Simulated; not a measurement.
**BiSb (model cell, started as layered BN type): following an unstable mode**

Wanted: the energy along a soft mode of BiSb (model cell, started as layered BN type) and the structure at the end.

Main program and level: unnamed code; DFT PBEsol, scalar-relativistic, plane waves, PAW.

The structure was built from a prototype and need not be the compound's stable phase.

## (1) The structure

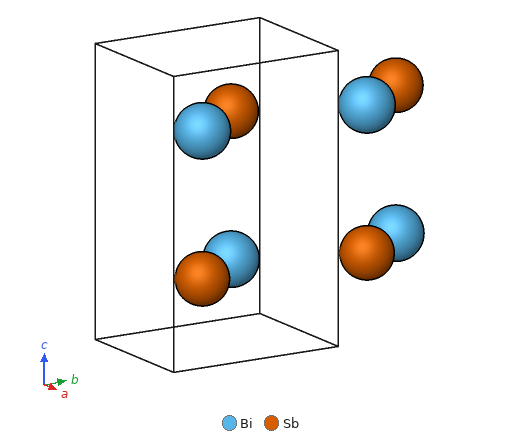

The cell as given, slightly off an axis (bismuth blue, antimony orange). 1×2×1 cells are drawn.

## (2) Response at finite wavevector

The cell comes from relaxations at this level that are not shown. The mesh has a single point along some directions, so zone-edge points there are not solved. Linear response on a 2×2×1 q mesh gives force constants as far as a supercell of that size would.

input.yaml reads:

```yaml
crystal:
  lattice:
    - [5.3020965773, 0.0, 0.0]
    - [-2.6510482886, 4.5917503293, 0.0]
    - [0.0, 0.0, 6.3871077809]
  atoms:
    - { symbol: Bi, position: [0.3333333333, 0.6666666667, 0.25] }
    - { symbol: Bi, position: [0.6666666667, 0.3333333333, 0.75] }
    - { symbol: Sb, position: [0.6666666667, 0.3333333333, 0.25] }
    - { symbol: Sb, position: [0.3333333333, 0.6666666667, 0.75] }
kpoints:
  mp_grid: { grid: [10, 10, 6] }
hamiltonian:
  xc: pbesol
scf:
  occupations: { method: methfessel_paxton, width: 0.15 }
output:
  eigenvalues: true
phonons:
  method: dfpt
  qmesh: [2, 2, 1]
  temperatures: { t_max: 1000, t_step: 50 }
  qpath:
    path:
      - [[0.0, 0.0, 0.0], [0.5, 0.0, 0.0], [0.33333333, 0.33333333, 0.0], [0.0, 0.0, 0.0], [0.0, 0.0, 0.5], [0.5, 0.0, 0.5], [0.33333333, 0.33333333, 0.5], [0.0, 0.0, 0.5]]
      - [[0.5, 0.0, 0.5], [0.5, 0.0, 0.0]]
      - [[0.33333333, 0.33333333, 0.5], [0.33333333, 0.33333333, 0.0]]
    npoints: 10
```

Run with:

```console
> dft run input.yaml --threads 4 --pin off --max-ram 7168MiB --backend cpu --events-out ev --progress --plain --runs-dir out
```

Numbers of over 12 decimals in the logs are rounded to 6 here.

What it wrote:

```text
Engine: dft, x86_64-unknown-linux-gnu
Pseudopotentials: kind: paw
Pseudopotential: Bi, paw, valence charge 15, recommended cutoff 420 eV (normal), Bi.paw
Pseudopotential: Sb, paw, valence charge 15, recommended cutoff 420 eV (normal), Sb.paw
Functional definition: PBEsol
  exchange = pbesol_x
  correlation = pbesol_c
Crystal: 4 atoms, lattice volume = 155.500 Å³
Basis set: ecut = 420 eV, 3039 PW (Γ), exchange–correlation on 72×72×96 points (8 copies of the dense FFT grid, shifted against one another)
Bands: 36, of which v1, the nominal top of the filled ones, is band 30 counted from 1 (29 counted from 0)
Symmetry: 24 space group operations
k-points: 56 of 600
Non-local potential: Bi, projectors of the file, l = 0: 2, l = 1: 2, l = 2: 2, l = 3: 2
Non-local potential: Sb, projectors of the file, l = 0: 2, l = 1: 2, l = 2: 2, l = 3: 2
PAW form: soft (Blöchl's): semilocal exchange-correlation on the pseudo side does not see the compensation charge
PAW frozen core: Bi, regenerated for the run's functional, and the local potential with it (the file was generated under x = pbe(κ = 0.804, μ = 0.219515), c = pbe(β = 0.066725))
PAW frozen core: Sb, regenerated for the run's functional, and the local potential with it (the file was generated under x = pbe(κ = 0.804, μ = 0.219515), c = pbe(β = 0.066725))
PAW one-centre angular grid: Bi, 590 points (default); XC on 64 Gauss nodes
PAW one-centre angular grid: Sb, 590 points (default); XC on 64 Gauss nodes
Initial density: superposition of atomic densities (neutral atoms: chi_scale 0, normalization atom), corrected by the library's trained network
Initial wavefunctions: pseudopotential atomic-orbital guess
Functional: x = pbesol(κ = 0.804, μ = 0.123457), c = pbesol(β = 0.046)
SCF iter   1: F=—  HF=-37299.462852 eV  |F-HF|=—  |Δ(HF+E_count)|=         —  Δρ=2.04e-3  dr2=5.60e-3  ethr=1.77e-3  ⟨swp⟩=6.8  Hψ=8448  notcnv=0
preconditioner: auto → LDOS  [metal: Δε(μ)=0.022 eV  Ē_g=7.786 eV  σ=0.150 eV  W_gap=0.12  n_scr=22 (ndim 8)  ℏωp=13.3 eV  f_vac=0.129  D(μ)=2.32/eV (n_scr^D=8)  β→1.0]
SCF iter   2: F=—  HF=-37299.460494 eV  |F-HF|=—  |Δ(HF+E_count)|=   2.36e-3  S|Δr|=    0.00e0  Δρ=5.99e-4  dr2=7.01e-4  ethr=9.33e-6  ⟨swp⟩=2.0  Hψ=4167  notcnv=0
SCF iter   3: F=—  HF=-37299.460292 eV  |F-HF|=—  |Δ(HF+E_count)|=   2.02e-4  S|Δr|=    0.00e0  Δρ=2.64e-4  dr2=1.01e-4  ethr=1.17e-6  ⟨swp⟩=2.0  Hψ=3661  notcnv=0
SCF iter   4: F=—  HF=-37299.460278 eV  |F-HF|=—  |Δ(HF+E_count)|=   1.31e-5  S|Δr|=    0.00e0  Δρ=7.02e-5  dr2=2.11e-5  ethr=1.68e-7  ⟨swp⟩=2.0  Hψ=3662  notcnv=0
SCF iter   5: F=—  HF=-37299.460280 eV  |F-HF|=—  |Δ(HF+E_count)|=   1.86e-6  S|Δr|=    0.00e0  Δρ=2.39e-5  dr2=1.80e-6  ethr=3.52e-8  ⟨swp⟩=2.0  Hψ=2312  notcnv=0
SCF iter   6: F=—  HF=-37299.460287 eV  |F-HF|=—  |Δ(HF+E_count)|=   7.15e-6  S|Δr|=    0.00e0  Δρ=1.88e-6  dr2=1.38e-8  ethr=3.00e-9  ⟨swp⟩=3.0  Hψ=3943  notcnv=0
SCF iter   7: F=—  HF=-37299.460287 eV  |F-HF|=—  |Δ(HF+E_count)|=   1.16e-8  S|Δr|=    0.00e0  Δρ=6.29e-7  dr2=7.65e-10  ethr=2.31e-11  ⟨swp⟩=3.0  Hψ=3880  notcnv=0
SCF iter   8: F=—  HF=-37299.460287 eV  |F-HF|=—  |Δ(HF+E_count)|=  6.40e-10  S|Δr|=    0.00e0  Δρ=2.76e-7  dr2=1.71e-10  ethr=1.28e-12  ⟨swp⟩=2.0  Hψ=3684  notcnv=0
SCF iter   9: F=—  HF=-37299.460287 eV  |F-HF|=—  |Δ(HF+E_count)|=    0.00e0  S|Δr|=    0.00e0  Δρ=7.33e-8  dr2=1.41e-11  ethr=1.00e-12  ⟨swp⟩=2.1  Hψ=2401  notcnv=0
SCF iter  10: F=-37299.460287 eV  HF=-37299.460287 eV  |F-HF|=0.00e0  |Δ(HF+E_count)|=  7.28e-12  S|Δr|=    0.00e0  Δρ=5.61e-9  dr2=5.60e-14  ethr=1.00e-12  ⟨swp⟩=9.1  Hψ=10548  notcnv=0
SCF 1 converged in 10 iterations: F = -37299.460287 eV  dr2 = 5.60e-14
  greatest PAW one-centre occupation: 0.996 electrons in one spin orbital (limit 2), on the Sb atom at site 3 (counted from 0), in its partial waves of l = 2
phonons: the bands overlap, so this run is a metal and interpolates without the dipole-dipole term. If the crystal is really an insulator or semiconductor, its LO-TO splitting is missing
NSCF: frozen V_eff on 56 k-points
WARN: eigensolver did not converge in 8 slots of this pass, the one above among them; of largest residual over every band (k=21): 1 band(s) unlocked (lowest unlocked band 35, counted from 0; max residual 7.03e-5 eV among the unlocked bands, 7.03e-5 eV over every band); of lowest unlocked band (k=2): band 35
NSCF: frozen V_eff on 124 k-points
DFPT response loops at q = (0, 0, 0) (fractional): preconditioner auto → Kerker (q_TF=auto, 2.328 Å⁻¹) (partly filled bands, converged f_vac=0.137); β = 1.00, the filter's whole step (`scf.mixing.beta` (0.50) is not read by the response loops under this deck's `scf.mixing.preconditioner`; to damp them name `kerker` or `kerker_dos`, under which they read `scf.mixing.beta`, and type it under 1.00, their step now; both keys bind the ground state too); Broyden in place of MSR1
NSCF: frozen V_eff on 248 k-points
DFPT response loops at q = (0, -0.5, 0) (fractional): mixed as the last ones told, above
SCF converged after 10 iterations
Stability not checked: this state was not tested for a lower state beside it, because cold or Methfessel-Paxton smearing, or corrected tetrahedra, fill the levels in a way that the test cannot read (fill_not_monotonic; see scf.lower_state_search)
Free energy (F): -37299.460287 eV
Harris-Foulkes:  -37299.460287 eV  (|F-HF|=0.00e0)
Internal energy: -37299.458796 eV  (E = F + TS)
E sigma→0 (E₀):  -37299.459915 eV
Entropy (-TS):   -0.001491 eV (-0.373 meV/atom)
Fermi energy:    7.716007 eV
--- Per-component energies (eV) ---
  E_band       = -689.857190
  E_kinetic    = 1019.511885
  E_local      = -7338.036951  (includes V_loc(G=0)·N_el)
  E_nonlocal   = 1851.539082
  E_hartree    = 2909.618679
  E_xc         = -574.879323
  E_vxc        = -480.555933  (∫ρ·V_xc dr)
  E_paw        = -30017.504771  (= ΣΔE_a)
  E_vpaw       = -1561.551703  (= ΣTr[D̂ρ^β])
  E_aug_tail   = -0.000923  (compensation charges beyond the density's cutoff)
  E_ewald      = -5150.549693
  E_core_change = 0.843218  (= ΣΔE_core)
  E_smearing   = -0.001491  (= −TS)
  E_closure    = -0.000000  (closes the sum)
  Σ components = -37299.460287   (vs F -37299.460287, Δ=0.00e0)
--- Band table (eV; the first three rows and the last of 56) ---
  k-point 0: bands = [... 26 lower, 4.1830, 5.9702, 5.9938, 5.9938, 7.7522, 7.7522, 9.9060, 9.9060, ... 2 higher]
  k-point 1: bands = [... 26 lower, 4.2734, 5.8203, 5.8203, 6.4931, 7.8474, 7.8474, 9.6582, 9.6582, ... 2 higher]
  k-point 2: bands = [... 26 lower, 4.5348, 5.4059, 5.4059, 7.6121, 7.9660, 8.1274, 8.1274, 9.1232, ... 2 higher]
  k-point 55: bands = [... 26 lower, 7.0438, 7.0438, 7.3164, 7.3164, 7.6395, 7.6395, 8.4120, 8.4120, ... 2 higher]
--- Phonons (Γ-DFPT): 4 representative perturbations + reference (Σ response iterations 12) ---
  ASR residual: 6.311e-5 → 0.000e0 eV/Å²; symmetrization residual: 9.585e-5 eV/Å²
  ASR residual per site (eV/Å²): 6.31e-5 6.31e-5 4.98e-5 4.98e-5
  Γ frequencies (cm⁻¹): -81.07 -16.71 -16.71 0.00 0.00 0.00 40.12 94.63 94.63 100.06 118.58 118.58
--- Phonons (arbitrary-q DFPT): 2 irreducible q on the 2×2×1 mesh ---
  q = [0.0000, 0.0000, 0.0000] (star 1, of the zone-centre solve; hermiticity 5.80e-5, symmetrization 2.05e-10): -81.07 -16.71 -16.71 -0.00 -0.00 0.00 40.12 94.63 94.63 100.06 118.58 118.58
  q = [0.0000, -0.5000, 0.0000] (star 3, 6 solved perturbations on 124 of 600 k-point pairs; hermiticity 1.25e-4, symmetrization 2.19e-5): -12.98 24.47 25.62 35.95 53.46 66.41 72.99 73.74 74.08 97.14 104.07 106.92
  sum rule: each row above includes the acoustic sum rule's correction from the zone centre's row sums; it moved no ω² by more than (0.33 cm⁻¹)²
  mesh force constants: q→R imaginary residual 1.15e-17; ASR residual 6.311e-5 → 0.000e0 eV/Å²; symmetrization residual 1.332e-15 eV/Å²
  interpolated dispersion: 93 rows × 12 modes
  density of states and harmonic sums: on the 14×14×10 q-mesh, interpolated from the force constants of a 2×2×1 supercell (no non-analytic term)
  largest difference from the sums on the solved wave vectors: F 4.56e-1 eV, S 5.78e-4 and C_V 1.23e-4 eV/K
  zero-point energy: 0.044439 eV/cell   skipped modes (ω ≤ 0): 161, of them read as no rigid motion or as one in doubt: 158 (8.265e-1 modes/cell left out, lowest -81.07 cm⁻¹)   left out of the sums: 6.90e-2 of the cell's modes: C_V's classical limit lies that fraction below 3 k_B per atom; for a crystal, a wire or a layer, F and S can be off by more, and a phonons.interpolated_qmesh denser along its periods is the remedy for the sampling
```

The job ended after 99 s (4 threads of Intel Xeon 6975P-C (Granite Rapids), shared host; peak memory 2.2 GiB).

Numbers from this step:

```yaml
volume_per_atom: 38.87 Å³
gap_on_the_k_mesh: 0 eV
sum_rule_residual_before_enforcement: 6.31e-5 eV/Å²
point_group: 6/mmm
highest_optical_mode_at_the_zone_centre_no_lo_to_term: 118.6 cm⁻¹
lowest_optical_zone_centre_mode: -81.07 cm⁻¹
lowest_mode_on_the_q_mesh_acoustic_modes_at_gamma_apart: -81.07 cm⁻¹
highest_frequency_at_a_solved_wavevector_no_lo_to_term_at_gamma: 118.6 cm⁻¹
```

Frequencies (cm⁻¹) solved at each irreducible wavevector; negative means imaginary. Frequencies by wavevector, by row:

| q in reciprocal lattice units | star | mode 1 | mode 2 | mode 3 | mode 4 | mode 10 | mode 11 | mode 12 |
| --- | --- | --- | --- | --- | --- | --- | --- | --- |
| 0 0 0 | 1 | -81.1 | -16.7 | -16.7 | 0 | 100.1 | 118.6 | 118.6 |
| 0 -0.5 0 | 3 | -13 | 24.5 | 25.6 | 36 | 97.1 | 104.1 | 106.9 |

Symmetry leaves 2 wavevectors to solve. The lowest mode among them, the acoustic zeros apart, lies at Γ and is imaginary, 81.1i cm⁻¹, so the energy falls along it.

## (3) The mode frozen in, largest atomic shift 0 Å

The mode followed lies at Γ with frequency 16.7i cm⁻¹ and is 2-fold degenerate, one of the unstable modes though not the softest. At small amplitude the distorted cell has space group no. 63 by a symmetry search on the positions. The undistorted cell that holds it gives the zero of energy on the same k mesh.

input.yaml, the sections that differ from step 2:

```yaml
output:
  forces: true
  stress: true
  eigenvalues: true
# crystal, kpoints, hamiltonian, scf: as in step 2
# phonons: removed
```

What it wrote:

```text
[...]
Crystal: 4 atoms, lattice volume = 155.500 Å³
Basis set: ecut = 420 eV, 3039 PW (Γ), exchange–correlation on 72×72×90 points (8 copies of the dense FFT grid, shifted against one another)
Bands: 36, of which v1, the nominal top of the filled ones, is band 30 counted from 1 (29 counted from 0)
Symmetry: 24 space group operations
[...]
k-points: 56 of 600
[...]
k-point 0: bands = [... 26 lower, 4.1830, 5.9701, 5.9938, 5.9938, 7.7522, 7.7522, 9.9060, 9.9060, ... 2 higher]
  k-point 1: bands = [... 26 lower, 4.2733, 5.8202, 5.8202, 6.4930, 7.8474, 7.8474, 9.6581, 9.6581, ... 2 higher]
  k-point 2: bands = [... 26 lower, 4.5347, 5.4058, 5.4058, 7.6120, 7.9659, 8.1274, 8.1274, 9.1231, ... 2 higher]
  k-point 55: bands = [... 26 lower, 7.0438, 7.0438, 7.3163, 7.3163, 7.6395, 7.6395, 8.4119, 8.4119, ... 2 higher]
[key lines of the parts left out:]
SCF converged after 6 iterations
Free energy (F): -37299.460287 eV
Fermi energy:    7.715947 eV
P = ⅓ Tr σ = 0.0013 GPa (0.013 kbar)
```

Run time: 2.4 s. Hardware: 4 threads; peak memory 0.67 GiB; 8.6 s of CPU time.

Numbers from this step:

```
pressure                         : 0.001336 GPa
energy from the undistorted cell : 0 meV/atom
```

The run ends at a pressure of 0.00 GPa.

## (4) The mode frozen in, largest atomic shift 0.14 Å

The atoms are moved along the unstable eigenvector, the largest shift by 0.14 Å, with the cell fixed.

input.yaml, the sections that differ from step 3:

```yaml
crystal:
  lattice:
    - [5.3020965773, 0.0, 0.0]
    - [-2.6510482886, 4.5917503293, 0.0]
    - [0.0, 0.0, 6.3871077809]
  atoms:
    - { symbol: Bi, position: [0.3480581812, 0.6961163625, 0.25] }
    - { symbol: Bi, position: [0.6519418188, 0.3038836375, 0.75] }
    - { symbol: Sb, position: [0.681911398, 0.3638227959, 0.25] }
    - { symbol: Sb, position: [0.318088602, 0.6361772041, 0.75] }
# kpoints, hamiltonian, scf, output: as in step 3
```

What it wrote:

```text
[...]
Crystal: 4 atoms, lattice volume = 155.500 Å³
Basis set: ecut = 420 eV, 3039 PW (Γ), exchange–correlation on 72×72×90 points (8 copies of the dense FFT grid, shifted against one another)
Bands: 36, of which v1, the nominal top of the filled ones, is band 30 counted from 1 (29 counted from 0)
Symmetry: 8 space group operations
[...]
k-points: 124 of 600
[...]
k-point 0: bands = [... 26 lower, 4.2449, 5.9475, 5.9590, 6.0484, 7.7790, 7.8167, 9.7609, 9.9103, ... 2 higher]
  k-point 1: bands = [... 26 lower, 4.3027, 5.7796, 5.7924, 6.5758, 7.8700, 7.8968, 9.4427, 9.6643, ... 2 higher]
  k-point 2: bands = [... 26 lower, 4.5401, 5.3732, 5.3910, 7.6068, 7.9960, 8.1434, 8.1503, 9.1043, ... 2 higher]
  k-point 123: bands = [... 26 lower, 6.4873, 6.4873, 6.9503, 6.9503, 7.9424, 7.9424, 8.7648, 8.7648, ... 2 higher]
[key lines of the parts left out:]
SCF converged after 6 iterations
Free energy (F): -37299.464028 eV
Fermi energy:    7.733530 eV
P = ⅓ Tr σ = -0.0935 GPa (-0.935 kbar)
```

Run time: 5.1 s. Hardware: 4 threads; peak memory 0.87 GiB.

Numbers from this step:

| Property | Result |
| --- | --- |
| pressure | -0.09348 GPa |
| energy from the undistorted cell | -1.092 meV/atom |

The energy, extrapolated to zero smearing, is -1.09 meV/atom against the undistorted cell.

The run ends at a pressure of -0.09 GPa, with forces up to 0.0066 eV/Å.

## (5) Energy along the mode, all amplitudes (two of the runs are shown above)

An imaginary frequency means negative curvature, so the energy should fall and then rise again as anharmonic terms take over.

This step gave:

- depth at the lowest point sampled: 1.092 meV/atom
- largest atomic shift at that point: 0.14 Å

The energy from the parent by largest shift of an atom, one sign:

| largest shift of an atom, one sign (Å) | energy from the parent (meV/atom) |
| --- | --- |
| 0.000 | 0 |
| 0.040 | -0.147 |
| 0.080 | -0.516 |
| 0.140 | -1.09 |
| 0.220 | -1.07 |
| 0.320 | 2.49 |
| 0.450 | 19.9 |

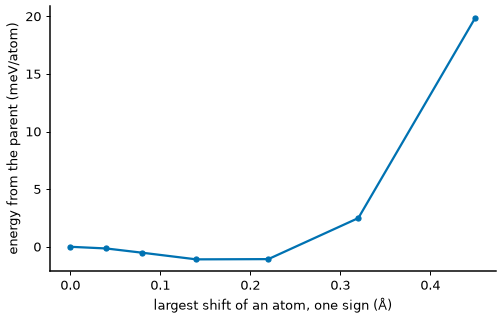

Energy from the parent against largest shift of an atom, one sign.

Displacement at unit largest shift by atom:

| atom | x (Å) | y (Å) | z (Å) | size |
| --- | --- | --- | --- | --- |
| Bi1 | 0.00 | 0.97 | 0.00 | 0.97 |
| Bi2 | 0.00 | -0.97 | 0.00 | 0.97 |
| Sb3 | 0.00 | 1.00 | 0.00 | 1.00 |
| Sb4 | 0.00 | -1.00 | 0.00 | 1.00 |

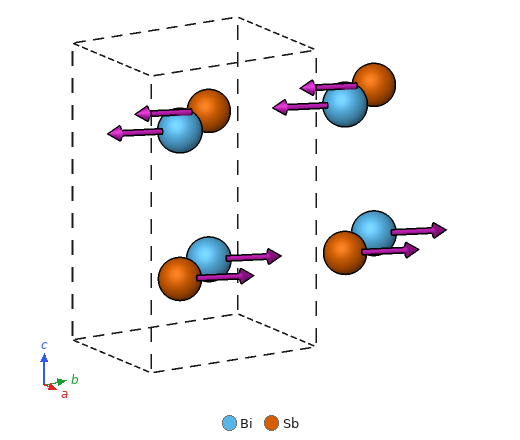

Displacement at unit largest shift as arrows, the longest 1 Å. 1×2×1 cells are drawn.

The lowest of the steps tried is at 0.14 Å, 1.09 meV/atom below the parent; the bottom of the well need not coincide with a step.

(Continued in part 2 of 3.)

[Logs are printed without paths, hosts, clocks, repeated set-up lines and the standing remarks that a program may print on its own settings, such as how far it seeks lower states.]

[Hosts, paths, dates, database ids (printed as entryN), source tags and the programs' standing remarks are cut or masked in the printed files.]
